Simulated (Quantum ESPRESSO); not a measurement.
# Band extrema and thermoelectric coefficients of Al3GaN4 (ordered alloy, x = 0.25, cubic ordering, run in its primitive cell, cell built by hand), part 2 of 7

Wanted: the gap, valleys, effective masses and constant-relaxation-time transport of Al3GaN4 (ordered alloy, x = 0.25, cubic ordering, run in its primitive cell, cell built by hand).

Quantum ESPRESSO 7.5; DFT PBEsol, scalar-relativistic, plane waves, GBRV ultrasoft pseudopotentials.

So far, gap on the ground-state mesh (eV): step 2 (a first look on a coarse mesh) 3.22.

The structure was built from a prototype and need not be the compound's stable phase.

### Step 3. Relaxing the structure

Gaps and masses hang on the geometry, which is therefore relaxed at this level first.

relax.in

```
 &control
    calculation='vc-relax',
    prefix='x',
    outdir='./tmp',
    pseudo_dir='./pseudo',
    tprnfor=.true.,
    tstress=.true.,
    forc_conv_thr=2.0d-05,
    etot_conv_thr=1.0d-07,
    nstep=40,
 /
 &system
    ibrav=0,
    nat=8,
    ntyp=3,
    ecutwfc=45.0,
    ecutrho=270.0,
    occupations='fixed',
    nbnd=26,
 /
 &electrons
    conv_thr=1.0d-11,
    mixing_beta=0.7,
    electron_maxstep=100,
 /
 &ions
 /
 &cell
    press_conv_thr=0.1,
 /
ATOMIC_SPECIES
 Ga     69.7230  Ga.upf
 Al     26.9815  Al.upf
 N      14.0070  N.upf
CELL_PARAMETERS angstrom
     4.410000000    0.000000000    0.000000000
     0.000000000    4.410000000    0.000000000
     0.000000000    0.000000000    4.410000000
ATOMIC_POSITIONS crystal
 Ga     0.000000000   0.000000000   0.000000000
 Al     0.000000000   0.500000000   0.500000000
 Al     0.500000000   0.000000000   0.500000000
 Al     0.500000000   0.500000000   0.000000000
 N      0.250000000   0.250000000   0.250000000
 N      0.250000000   0.750000000   0.750000000
 N      0.750000000   0.250000000   0.750000000
 N      0.750000000   0.750000000   0.250000000
K_POINTS automatic
 4 4 4 0 0 0
```

Command:

```
$ OMP_NUM_THREADS=1 mpirun -n 8 pw.x -nk 8 -in relax.in > relax.out
```

What it wrote:

```text
[banner, memory and clock lines left out]
Program PWSCF v.7.5

     Message from routine setup:
     using ibrav=0 with symmetry is DISCOURAGED, use correct ibrav instead

     G-vector sticks info

     bravais-lattice index     =            0
     lattice parameter (alat)  =       8.3337  a.u.
     unit-cell volume          =     578.7785 (a.u.)^3
     number of atoms/cell      =            8
     number of atomic types    =            3
     number of electrons       =        48.00
     number of Kohn-Sham states=           26
     kinetic-energy cutoff     =      45.0000  Ry
     charge density cutoff     =     270.0000  Ry
     scf convergence threshold =      1.0E-11
     mixing beta               =       0.7000
     number of iterations used =            8  plain     mixing
     energy convergence thresh.=      1.0E-07
     force convergence thresh. =      2.0E-05
     press convergence thresh. =      1.0E-01
     Exchange-correlation= SLA  PW   PSX  PSC
                           (   1   4  10   8   0   0   0)
     nstep                     =           40

     celldm(1)=   8.333692  celldm(2)=   0.000000  celldm(3)=   0.000000
     celldm(4)=   0.000000  celldm(5)=   0.000000  celldm(6)=   0.000000

     crystal axes: (cart. coord. in units of alat)
               a(1) = (   1.000000   0.000000   0.000000 )
               a(2) = (   0.000000   1.000000   0.000000 )
               a(3) = (   0.000000   0.000000   1.000000 )

     reciprocal axes: (cart. coord. in units 2 pi/alat)
               b(1) = (  1.000000  0.000000  0.000000 )
               b(2) = (  0.000000  1.000000  0.000000 )
               b(3) = (  0.000000  0.000000  1.000000 )

     PseudoPot. # 1 for Ga read from file:
     ./pseudo/Ga.upf
     Pseudo is Ultrasoft + core correction, Zval = 19.0
     Using radial grid of  871 points,  6 beta functions with:
                l(1) =   0
                l(2) =   0
                l(3) =   1
                l(4) =   1
                l(5) =   2
                l(6) =   2
     Q(r) pseudized with  8 coefficients,  rinner =    1.250   1.250   1.250
                                                       1.250   1.250

     PseudoPot. # 2 for Al read from file:
     ./pseudo/Al.upf
     Pseudo is Ultrasoft + core correction, Zval =  3.0
     Using radial grid of  893 points,  3 beta functions with:
                l(1) =   0
                l(2) =   1
                l(3) =   2
     Q(r) pseudized with  8 coefficients,  rinner =    0.900   0.900   0.900
                                                       0.900   0.900

     PseudoPot. # 3 for N  read from file:
     ./pseudo/N.upf
     Pseudo is Ultrasoft + core correction, Zval =  5.0
     Using radial grid of  729 points,  4 beta functions with:
                l(1) =   0
                l(2) =   0
                l(3) =   1
                l(4) =   1
     Q(r) pseudized with  8 coefficients,  rinner =    0.900   0.900   0.900

     atomic species   valence    mass     pseudopotential
     Ga               19.00    69.72300     Ga( 1.00)
     Al                3.00    26.98150     Al( 1.00)
     N                 5.00    14.00700     N ( 1.00)

     24 Sym. Ops. (no inversion) found

   Cartesian axes

     site n.     atom                  positions (alat units)
         1        Ga     tau(   1) = (   0.0000000   0.0000000   0.0000000  )
         2        Al     tau(   2) = (   0.0000000   0.5000000   0.5000000  )
         3        Al     tau(   3) = (   0.5000000   0.0000000   0.5000000  )
         4        Al     tau(   4) = (   0.5000000   0.5000000   0.0000000  )
         5        N      tau(   5) = (   0.2500000   0.2500000   0.2500000  )
         6        N      tau(   6) = (   0.2500000   0.7500000   0.7500000  )
         7        N      tau(   7) = (   0.7500000   0.2500000   0.7500000  )
         8        N      tau(   8) = (   0.7500000   0.7500000   0.2500000  )

     number of k points=    10
                       cart. coord. in units 2pi/alat
        k(    1) = (   0.0000000   0.0000000   0.0000000), wk =   0.0312500
        k(    2) = (   0.0000000   0.0000000   0.2500000), wk =   0.1875000
        k(    3) = (   0.0000000   0.0000000  -0.5000000), wk =   0.0937500
        k(    4) = (   0.0000000   0.2500000   0.2500000), wk =   0.3750000
        k(    5) = (   0.0000000   0.2500000  -0.5000000), wk =   0.3750000
        k(    6) = (   0.0000000  -0.5000000  -0.5000000), wk =   0.0937500
        k(    7) = (   0.2500000   0.2500000   0.2500000), wk =   0.2500000
        k(    8) = (   0.2500000   0.2500000  -0.5000000), wk =   0.3750000
        k(    9) = (   0.2500000  -0.5000000  -0.5000000), wk =   0.1875000
        k(   10) = (  -0.5000000  -0.5000000  -0.5000000), wk =   0.0312500

     Dense  grid:    43387 G-vectors     FFT dimensions: (  45,  45,  45)

     Smooth grid:    23583 G-vectors     FFT dimensions: (  36,  36,  36)

     Initial potential from superposition of free atoms

     starting charge      46.9929, renormalised to      48.0000
     Starting wfcs are   40 randomized atomic wfcs

     per-process dynamical memory:    42.1 Mb

     Self-consistent Calculation

     iteration #  1     ecut=    45.00 Ry     beta= 0.70
     Davidson diagonalization with overlap
     ethr =  1.00E-02,  avg # of iterations =  2.2

     total energy              =    -514.69880669 Ry
     estimated scf accuracy    <       2.80930787 Ry

     iteration #  2     ecut=    45.00 Ry     beta= 0.70
     Davidson diagonalization with overlap
     ethr =  5.85E-03,  avg # of iterations =  2.3

     total energy              =    -515.69433458 Ry
     estimated scf accuracy    <       2.30583535 Ry

     iteration #  3     ecut=    45.00 Ry     beta= 0.70
     Davidson diagonalization with overlap
     ethr =  4.80E-03,  avg # of iterations =  2.0

     total energy              =    -516.05149540 Ry
     estimated scf accuracy    <       0.03349190 Ry

     iteration #  4     ecut=    45.00 Ry     beta= 0.70
     Davidson diagonalization with overlap
     ethr =  6.98E-05,  avg # of iterations =  4.6

     total energy              =    -516.06681544 Ry
     estimated scf accuracy    <       0.00595356 Ry

     iteration #  5     ecut=    45.00 Ry     beta= 0.70
     Davidson diagonalization with overlap
     ethr =  1.24E-05,  avg # of iterations =  4.6

     total energy              =    -516.06644892 Ry
     estimated scf accuracy    <       0.00227786 Ry

     iteration #  6     ecut=    45.00 Ry     beta= 0.70
     Davidson diagonalization with overlap
     ethr =  4.75E-06,  avg # of iterations =  2.7

[...]
l(3) =   2
     Q(r) pseudized with  8 coefficients,  rinner =    0.900   0.900   0.900
[...]
PseudoPot. # 3 for N  read from file:
     ./pseudo/N.upf
     Pseudo is Ultrasoft + core correction, Zval =  5.0
     Using radial grid of  729 points,  4 beta functions with:
                l(1) =   0
                l(2) =   0
                l(3) =   1
                l(4) =   1
     Q(r) pseudized with  8 coefficients,  rinner =    0.900   0.900   0.900

     atomic species   valence    mass     pseudopotential
     Ga               19.00    69.72300     Ga( 1.00)
     Al                3.00    26.98150     Al( 1.00)
     N                 5.00    14.00700     N ( 1.00)

     24 Sym. Ops. (no inversion) found

   Cartesian axes

     site n.     atom                  positions (alat units)
         1        Ga     tau(   1) = (   0.0000000   0.0000000   0.0000000  )
         2        Al     tau(   2) = (   0.0000000   0.4998320   0.4998320  )
         3        Al     tau(   3) = (   0.4998320   0.0000000   0.4998320  )
         4        Al     tau(   4) = (   0.4998320   0.4998320   0.0000000  )
         5        N      tau(   5) = (   0.2552316   0.2552316   0.2552316  )
         6        N      tau(   6) = (   0.2552316   0.7444325   0.7444325  )
         7        N      tau(   7) = (   0.7444325   0.2552316   0.7444325  )
         8        N      tau(   8) = (   0.7444325   0.7444325   0.2552316  )

     number of k points=    10
                       cart. coord. in units 2pi/alat
        k(    1) = (   0.0000000   0.0000000   0.0000000), wk =   0.0312500
        k(    2) = (   0.0000000   0.0000000   0.2500840), wk =   0.1875000
        k(    3) = (   0.0000000   0.0000000  -0.5001680), wk =   0.0937500
        k(    4) = (   0.0000000   0.2500840   0.2500840), wk =   0.3750000
        k(    5) = (   0.0000000   0.2500840  -0.5001680), wk =   0.3750000
        k(    6) = (   0.0000000  -0.5001680  -0.5001680), wk =   0.0937500
        k(    7) = (   0.2500840   0.2500840   0.2500840), wk =   0.2500000
        k(    8) = (   0.2500840   0.2500840  -0.5001680), wk =   0.3750000
        k(    9) = (   0.2500840  -0.5001680  -0.5001680), wk =   0.1875000
        k(   10) = (  -0.5001680  -0.5001680  -0.5001680), wk =   0.0312500

     Dense  grid:    43387 G-vectors     FFT dimensions: (  45,  45,  45)

     Smooth grid:    23583 G-vectors     FFT dimensions: (  36,  36,  36)

     Initial potential from superposition of free atoms

     starting charge      46.9929, renormalised to      48.0000
     Starting wfcs are   40 randomized atomic wfcs

     per-process dynamical memory:    52.3 Mb

     Self-consistent Calculation

[...]
total energy              =    -516.07275654 Ry
[...]
iteration #  7     ecut=    45.00 Ry     beta= 0.70
     Davidson diagonalization with overlap
     ethr =  6.09E-07,  avg # of iterations =  2.0

     total energy              =    -516.07282787 Ry
     estimated scf accuracy    <       0.00000068 Ry

     iteration #  8     ecut=    45.00 Ry     beta= 0.70
     Davidson diagonalization with overlap
     ethr =  1.43E-09,  avg # of iterations =  6.1

     total energy              =    -516.07282905 Ry
     estimated scf accuracy    <       0.00000283 Ry

     iteration #  9     ecut=    45.00 Ry     beta= 0.70
     Davidson diagonalization with overlap
     ethr =  1.43E-09,  avg # of iterations =  3.0

     total energy              =    -516.07282965 Ry
     estimated scf accuracy    <          9.2E-09 Ry

     iteration # 10     ecut=    45.00 Ry     beta= 0.70
     Davidson diagonalization with overlap
     ethr =  1.91E-11,  avg # of iterations =  3.2

     total energy              =    -516.07282965 Ry
     estimated scf accuracy    <          4.6E-09 Ry

     iteration # 11     ecut=    45.00 Ry     beta= 0.70
     Davidson diagonalization with overlap
     ethr =  9.60E-12,  avg # of iterations =  2.0

     total energy              =    -516.07282965 Ry
     estimated scf accuracy    <          4.4E-11 Ry

     iteration # 12     ecut=    45.00 Ry     beta= 0.70
     Davidson diagonalization with overlap
     ethr =  1.00E-13,  avg # of iterations =  3.9

     total energy              =    -516.07282965 Ry
     estimated scf accuracy    <          4.1E-12 Ry

     iteration # 13     ecut=    45.00 Ry     beta= 0.70
     Davidson diagonalization with overlap
     ethr =  1.00E-13,  avg # of iterations =  1.0

     total energy              =    -516.07282965 Ry
     estimated scf accuracy    <          1.4E-12 Ry

     iteration # 14     ecut=    45.00 Ry     beta= 0.70
     Davidson diagonalization with overlap
     ethr =  1.00E-13,  avg # of iterations =  1.0

     End of self-consistent calculation

          k = 0.0000 0.0000 0.0000 (  2945 PWs)   bands (ev):

[...]
k = 0.0000 0.0000 0.2501 (  2962 PWs)   bands (ev):

[...]
k = 0.0000 0.0000-0.5002 (  2906 PWs)   bands (ev):

[...]
13.3141  13.3631

          k = 0.0000 0.2501 0.2501 (  2929 PWs)   bands (ev):

[...]
12.7959  12.9584

          k = 0.0000 0.2501-0.5002 (  2938 PWs)   bands (ev):

[...]
14.0108  14.1297

          k = 0.0000-0.5002-0.5002 (  2968 PWs)   bands (ev):

[...]
15.0629  15.2655

          k = 0.2501 0.2501 0.2501 (  2950 PWs)   bands (ev):

[...]
13.2142  13.6730

          k = 0.2501 0.2501-0.5002 (  2952 PWs)   bands (ev):

[...]
-4.7847  -4.4538  -4.0751  -3.9523   2.0469   2.4810   3.0782   3.3010
     5.3421   5.4343   6.4832   6.4953   6.8485   6.8564   6.9637   7.0922
    14.0507  14.4731

          k = 0.2501-0.5002-0.5002 (  2980 PWs)   bands (ev):

   -84.1646 -84.1646 -84.1646  -6.0105  -5.9541  -5.9541  -5.4600  -4.7892
    -4.7822  -4.2046  -4.2046  -4.1644   1.7617   2.3380   2.3807   2.3807
     6.2887   6.2887   6.3228   6.3987   7.0073   7.2260   7.3102   7.3102
    14.1688  15.2513

          k =-0.5002-0.5002-0.5002 (  3016 PWs)   bands (ev):

   -84.1648 -84.1648 -84.1648  -5.9587  -5.9587  -5.9587  -5.4081  -4.7818
    -4.7818  -4.1036  -4.1036  -4.1036   1.1362   1.7628   1.7628   1.7628
     7.0722   7.0722   7.0722   7.1936   7.1936   7.4156   7.4156   7.4156
    13.2440  14.6629

     highest occupied, lowest unoccupied level (ev):     7.8116   11.1191

!    total energy              =    -516.07282965 Ry
     estimated scf accuracy    <          1.2E-15 Ry

     The total energy is the sum of the following terms:
     one-electron contribution =    -430.31873142 Ry
     hartree contribution      =     241.65179017 Ry
     xc contribution           =     -82.82060573 Ry
     ewald contribution        =    -244.58528267 Ry

     convergence has been achieved in  14 iterations

     Forces acting on atoms (cartesian axes, Ry/au):

     atom    1 type  1   force =     0.00000000    0.00000000    0.00000000
     atom    2 type  2   force =     0.00000000    0.00000000    0.00000000
     atom    3 type  2   force =     0.00000000    0.00000000    0.00000000
     atom    4 type  2   force =     0.00000000    0.00000000    0.00000000
     atom    5 type  3   force =     0.00001016    0.00001016    0.00001016
     atom    6 type  3   force =     0.00001016   -0.00001016   -0.00001016
     atom    7 type  3   force =    -0.00001016    0.00001016   -0.00001016
     atom    8 type  3   force =    -0.00001016   -0.00001016    0.00001016

     Total force =     0.000035     Total SCF correction =     0.000000

     Computing stress (Cartesian axis) and pressure

          total   stress  (Ry/bohr**3)                   (kbar)     P=       -0.00
  -0.00000002   0.00000000   0.00000000           -0.00        0.00        0.00
   0.00000000  -0.00000002   0.00000000            0.00       -0.00        0.00
   0.00000000   0.00000000  -0.00000002            0.00        0.00       -0.00

     XML data file, charge density, pseudopotentials, collected wavefunctions
```

Wall time 20 s (8 MPI ranks of Arm Neoverse V2, shared host); peak memory 0.1 GiB; 2.7 min of CPU time.

Step by step:

```tsv
step	energy less that of the first step (eV)	largest force (eV/Å)	volume (Å³)
1	0.0000	1.0431	85.77
2	-0.0649	0.4757	85.82
3	-0.0831	0.0244	85.62
4	-0.0831	0.0009	85.68
5	-0.0831	0.0005	85.68
6	-0.0828	0.0005	85.68
```

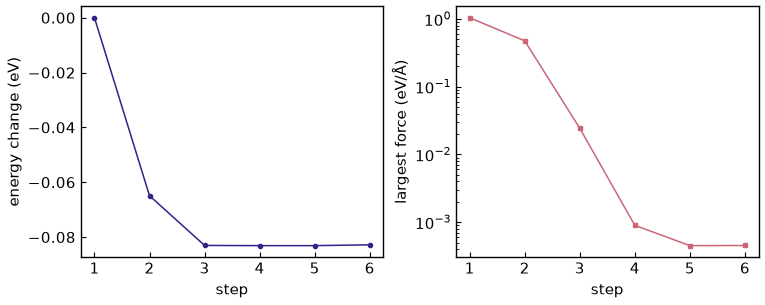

Energy and largest force along the relaxation.

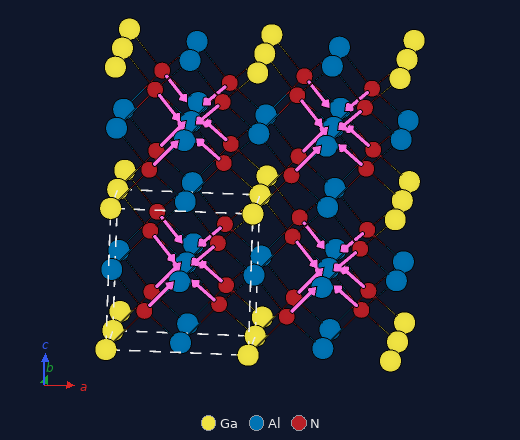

Displacements in the relaxation, exaggerated, measured against the changing cell; the longest in the cell stands for 0.04 Å. Bonds to atoms that aren't drawn are left out. 2×2×2 cells are drawn. Some periodic images of atoms are drawn too.

```tsv
conventional cell, symmetrised	before	after	change
a (Å)	4.410	4.409	-0.0 %
b (Å)	4.410	4.409	-0.0 %
c (Å)	4.410	4.409	-0.0 %
volume (Å³/atom)	10.72	10.71	-0.1 %
```

The atoms that moved most (Å, as changes of fractional coordinates times the final cell):

```tsv
atom	dx	dy	dz	length
N5	0.023	0.023	0.023	0.041
N8	-0.023	-0.023	0.023	0.041
N6	0.023	-0.023	-0.023	0.041
N7	-0.023	0.023	-0.023	0.041
```

This step gave:

```yaml
free_energy: -7021.5285 eV
energy_per_atom: -877.6911 eV
volume_per_atom: 10.71 Å³
pressure: 0 GPa
gap_on_the_ground_state_mesh: 3.307 eV
```

The relaxation ends with a largest force of 4.5e-4 eV/Å.

[end of part 2 of 7]

[Launcher and loader lines and one remark on files are left out of these logs.]

[Logs are printed without paths, hosts, clocks, repeated set-up lines and the standing remarks that a program may print on its own settings, such as how far it seeks lower states.]

[Hosts, paths, dates, database ids (printed as entryN), source tags and the programs' standing remarks are cut or masked in the printed files.]
